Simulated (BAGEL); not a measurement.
# CH3ClF2Si (SMILES F[SiH](F)CCl): HF/STO-3G (density fitting with qzvpp-jkfit)

Aim: the vertical singlet–triplet gap of CH3ClF2Si at HF/STO-3G (density fitting with qzvpp-jkfit), from 2 runs. 

The results are computed with BAGEL 1.2.2.

1 further run of the same task is left out (set aside as unsound or not needed).

### 1 The system as given

CH3ClF2Si: 8 atoms, total charge 0, spin state singlet. As SMILES, `F[SiH](F)CCl`. The coordinates come from a GFN2-xTB relaxation. This is one conformer, not always the lowest.

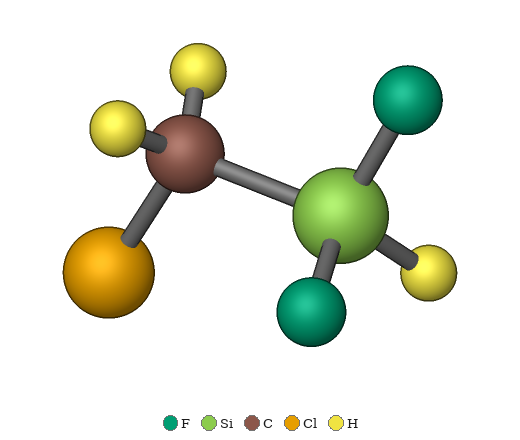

The structure, seen from a chosen angle (fluorine teal, silicon green, carbon brown, chlorine amber, hydrogen yellow).

### 2 The energy at HF/STO-3G (density fitting with qzvpp-jkfit)

Input file job.json:

```json
{ "bagel": [

{
  "title": "molecule",
  "basis": "sto-3g",
  "df_basis": "qzvpp-jkfit",
  "angstrom": true,
  "geometry": [
    { "atom": "F", "xyz": [   -0.112730,   -1.117290,    1.786310 ] },
    { "atom": "Si", "xyz": [    0.486400,   -0.021870,    0.788250 ] },
    { "atom": "F", "xyz": [    1.904910,   -0.641460,    0.410540 ] },
    { "atom": "C", "xyz": [   -0.617930,    0.000530,   -0.755770 ] },
    { "atom": "Cl", "xyz": [   -0.120740,    1.307930,   -1.878760 ] },
    { "atom": "H", "xyz": [    0.676380,    1.221160,    1.487100 ] },
    { "atom": "H", "xyz": [   -1.664230,    0.181480,   -0.518450 ] },
    { "atom": "H", "xyz": [   -0.552060,   -0.930490,   -1.319220 ] }
  ]
},
{ "title": "hf" },
{ "title": "print", "file": "orbitals.molden", "orbitals": true }

]}
```

Command:

```sh
$ BAGEL_NUM_THREADS=1 BAGEL job.json > job.out
```

Log:

```text
* using 1 threads per process

  ===============================================================
  ===============================================================

  *** Geometry ***

  { "atom" : "F", "xyz" : [     -0.213029,     -2.111372,      3.375637 ] },
  { "atom" : "Si", "xyz" : [      0.919163,     -0.041328,      1.489577 ] },
  { "atom" : "F", "xyz" : [      3.599758,     -1.212184,      0.775808 ] },
  { "atom" : "C", "xyz" : [     -1.167718,      0.001002,     -1.428198 ] },
  { "atom" : "Cl", "xyz" : [     -0.228166,      2.471629,     -3.550342 ] },
  { "atom" : "H", "xyz" : [      1.278173,      2.307658,      2.810212 ] },
  { "atom" : "H", "xyz" : [     -3.144939,      0.342947,     -0.979729 ] },
  { "atom" : "H", "xyz" : [     -1.043242,     -1.758371,     -2.492964 ] },

  Number of auxiliary basis functions:      539

  Since a DF basis is specified, we compute 2- and 3-index integrals:
    o Being stored without compression. Storage requirement is 0.006 GB

  Number of basis functions:       36
  Number of electrons      :       58

    * METHOD: MOLECULE                             0.19

  *** RHF ***

  === Nuclear Repulsion ===
   295.1813248161

      * DIIS with orbital gradients will be used.

  === RHF iteration (sto-3g) ===
      0       -975.32974725          0.01557236           0.03
      1       -975.45484241          0.00447875           0.03
      2       -975.46409250          0.00100661           0.03
      3       -975.46490248          0.00025099           0.03
      4       -975.46496188          0.00004654           0.03
      5       -975.46496393          0.00000531           0.03
      6       -975.46496395          0.00000123           0.03
      7       -975.46496395          0.00000035           0.03
      8       -975.46496395          0.00000010           0.03
      9       -975.46496395          0.00000003           0.03
     10       -975.46496395          0.00000001           0.03
    * SCF iteration converged.

    * Permanent dipole moment:
           (    0.438394,     0.109541,    -0.480501) a.u.

    * METHOD: HF                                   0.40

    * METHOD: PRINT                                0.00

  ===============================================================
```

It took 0.72 s on 1 thread of Arm Neoverse V2, shared host.

### 3 The triplet

Input file calc.json:

```json
{ "bagel": [

{
  "title": "molecule",
  "basis": "sto-3g",
  "df_basis": "qzvpp-jkfit",
  "angstrom": "true",
  "geometry": [
    { "atom": "F", "xyz": [      -0.112730,      -1.117290,       1.786310 ] },
    { "atom": "Si", "xyz": [       0.486400,      -0.021870,       0.788250 ] },
    { "atom": "F", "xyz": [       1.904910,      -0.641460,       0.410540 ] },
    { "atom": "C", "xyz": [      -0.617930,       0.000530,      -0.755770 ] },
    { "atom": "Cl", "xyz": [      -0.120740,       1.307930,      -1.878760 ] },
    { "atom": "H", "xyz": [       0.676380,       1.221160,       1.487100 ] },
    { "atom": "H", "xyz": [      -1.664230,       0.181480,      -0.518450 ] },
    { "atom": "H", "xyz": [      -0.552060,      -0.930490,      -1.319220 ] }
  ]
},

{
  "title": "uhf",
  "charge": 0,
  "nopen": 2
},

{
  "title": "print",
  "file": "orbitals.molden",
  "orbitals": "true"
}

]}
```

Command:

```sh
$ BAGEL_NUM_THREADS=1 BAGEL calc.json > calc.out
```

Log:

```text
* using 1 threads per process

  ===============================================================
  ===============================================================

  *** Geometry ***

  { "atom" : "F", "xyz" : [     -0.213029,     -2.111372,      3.375637 ] },
  { "atom" : "Si", "xyz" : [      0.919163,     -0.041328,      1.489577 ] },
  { "atom" : "F", "xyz" : [      3.599758,     -1.212184,      0.775808 ] },
  { "atom" : "C", "xyz" : [     -1.167718,      0.001002,     -1.428198 ] },
  { "atom" : "Cl", "xyz" : [     -0.228166,      2.471629,     -3.550342 ] },
  { "atom" : "H", "xyz" : [      1.278173,      2.307658,      2.810212 ] },
  { "atom" : "H", "xyz" : [     -3.144939,      0.342947,     -0.979729 ] },
  { "atom" : "H", "xyz" : [     -1.043242,     -1.758371,     -2.492964 ] },

  Number of auxiliary basis functions:      539

  Since a DF basis is specified, we compute 2- and 3-index integrals:
    o Being stored without compression. Storage requirement is 0.006 GB

  Number of basis functions:       36
  Number of electrons      :       58

    * METHOD: MOLECULE                             0.19

  *** Open-shell HF ***

  === Nuclear Repulsion ===
   295.1813248161

      * DIIS with orbital gradients will be used.

  === UHF iteration (sto-3g) ===
      0       -974.96102604          0.02904632           0.06
      1       -975.11752569          0.00961030           0.06
      2       -975.14113710          0.00411264           0.06
      3       -975.15028441          0.00308956           0.06
      4       -975.16103004          0.00206434           0.06
      5       -975.16658298          0.00086798           0.06
      6       -975.16744255          0.00034530           0.06
      7       -975.16752990          0.00027652           0.06
      8       -975.16764032          0.00018535           0.06
      9       -975.16769971          0.00008237           0.06
     10       -975.16771367          0.00002236           0.06
     11       -975.16771491          0.00001367           0.06
     12       -975.16771545          0.00001174           0.06
     13       -975.16771575          0.00001099           0.06
     14       -975.16771609          0.00001034           0.06
     15       -975.16771700          0.00000856           0.06
     16       -975.16771811          0.00000586           0.06
     17       -975.16771856          0.00000426           0.06
     18       -975.16771866          0.00000312           0.06
     19       -975.16771871          0.00000138           0.06
     20       -975.16771871          0.00000053           0.06
     21       -975.16771871          0.00000026           0.06
     22       -975.16771871          0.00000016           0.06
     23       -975.16771871          0.00000014           0.06
     24       -975.16771871          0.00000012           0.06
     25       -975.16771871          0.00000009           0.06
     26       -975.16771871          0.00000006           0.06
     27       -975.16771871          0.00000004           0.06
     28       -975.16771871          0.00000003           0.06
     29       -975.16771871          0.00000002           0.06
     30       -975.16771871          0.00000001           0.06
    * SCF iteration converged.

    * S^2 (UHF) is 2.0093

    * Permanent dipole moment:
           (    0.241154,    -0.652697,     0.306350) a.u.

    * METHOD: UHF                                  1.82

    * METHOD: PRINT                                0.00

  ===============================================================
```

It took 2.1 s on 1 thread of Arm Neoverse V2, shared host.

### 4 What came out

Level: HF/STO-3G (density fitting with qzvpp-jkfit).

| quantity | value |
| --- | --- |
| singlet: total energy | -975.46496 Eh |
| singlet: dipole moment | 1.68 D |
| singlet: HOMO energy | -9.72 eV |
| singlet: LUMO energy | 9.54 eV |
| singlet: HOMO–LUMO gap | 19.26 eV |
| triplet: total energy | -975.16772 Eh |
| triplet: dipole moment | 1.93 D |
| triplet: ⟨S²⟩ | 2.009 |
| vertical energy of the triplet above the singlet | 8.088 eV |

What this shows: At this shape the triplet lies 8.09 eV (780 kJ/mol) above the singlet. In a minimal basis such a difference can be off by several eV, whatever the method.
